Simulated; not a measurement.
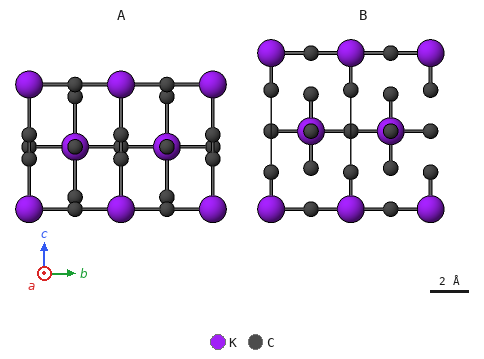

Two geometries of crystalline KC$_{4}$ (a generated structure, set up in I4/mmm) (coarse preliminary run), drawn at one scale. One is the start of a relaxation, the other its converged end. Style: ball-and-stick. Shown: the conventional cell (2 times the calculation's cell), repeated 1 × 2 × 1 with one cell outlined, along the a axis. Lengths and directions refer to the drawn axes.

Method: DFT PBE, scalar-relativistic, plane waves, PAW. Set-up: plane-wave cutoff 420 eV; k-point mesh 6 × 6 × 6; occupations gaussian; smearing width 0.1 eV; collinear spin; cell and atoms relaxed; force threshold 0.04 eV/Å; at most 70 steps.

### Which geometry has the lower energy?

Structure A is the relaxed one. After 13 accepted moves (16 points after the start) the energy has fallen by 11.196 eV per cell of the calculation. The largest force component goes from 3.8 to 0.025 eV/Å. The pressure goes from 9.55 to −0.13 GPa. The line search rejected the trial step at point 8 of the run. The SCF was repeated twice at an unchanged geometry on a basis and grid sized afresh for the cell, which shifted the energy by 63.1 meV per cell of the calculation at most. The largest moves relative to the cell, 1.11 Å, are those of C atoms. K stays in place. The volume changes by +6.0 %, with a = b 4.275 → 4.926 Å (+15.2 %), c 8.371 → 6.686 Å (−20.1 %). Among the contacts that change: C–C 4.403 → 1.294 Å, C–K 1.984 → 2.696 Å, C–K 2.137 → 2.463 Å. New bonds form: C–C (4.40 → 1.29 Å). The space group stays I4/mmm (No. 139). The program noted that the starting moments weren't kept. The run may lie on a higher electronic state than the lowest, so the end point isn't shown to be the ground-state structure.

Cost: the PBE cell relaxation behind this (5 atoms in its input) took 2.3 min of wall time on one thread of Intel Xeon 6975P-C (Granite Rapids), with a peak memory of 0.52 GiB. Launch command: `dft run input.yaml --threads 1 --pin off --max-ram 2560MiB --backend cpu --events-out ev --progress --plain --runs-dir out`. The host was shared with other jobs. The program was a development build.
